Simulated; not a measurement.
```sh
dft run in.yaml --threads 2 --pin off --events-out ev --progress --plain --max-ram 4352MiB
```

```yaml
crystal:
  periodic: [false, false, false]
  atoms:
    - {symbol: B, position_ang: [-0.021663, -0.610854, 0.605567]}
    - {symbol: B, position_ang: [0.427861, 0.721888, -0.592751]}
    - {symbol: C, position_ang: [-0.891025, 0.127410, -0.410509]}
    - {symbol: H, position_ang: [-1.898585, 0.180307, -0.781245]}
    - {symbol: H, position_ang: [1.082647, 1.514789, -1.183615]}
    - {symbol: H, position_ang: [-0.086248, -0.338398, 1.786175]}
    - {symbol: H, position_ang: [0.354071, -1.743869, 0.388194]}
    - {symbol: H, position_ang: [1.172602, 0.090385, 0.276735]}
basis:
  gaussian: {orbitals: def2-TZVPP}
magnetization: {spin_polarized: true, initial_magnetization: 1}
hamiltonian: {xc: pbe, dispersion: d4}
```

Describe the molecule in this file.

It has 8 atoms: 1 carbon, 5 hydrogen and 2 boron (CH₅B₂). The point group is Cs. It is an open-shell species.

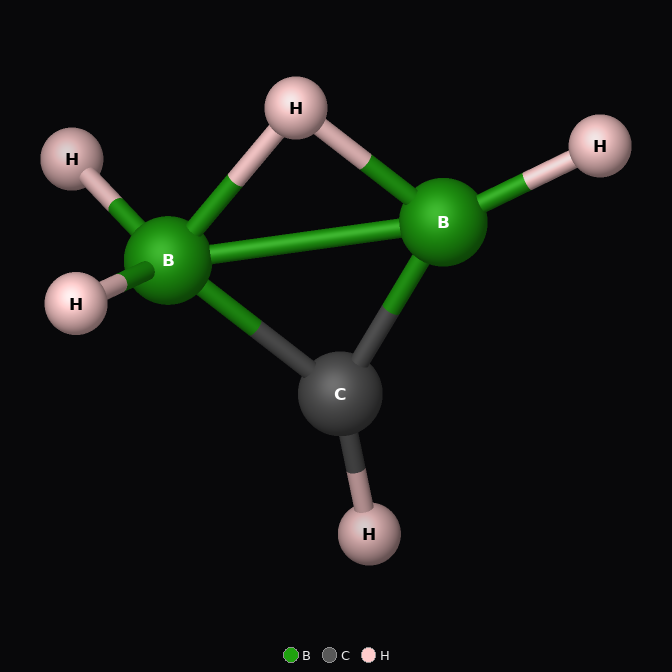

Cost: the PBE-D4/def2-TZVPP run behind this (8 atoms in its input) took 1.6 s on 2 threads of Intel Xeon Platinum 8488C. The host was shared, and the program was a development build.
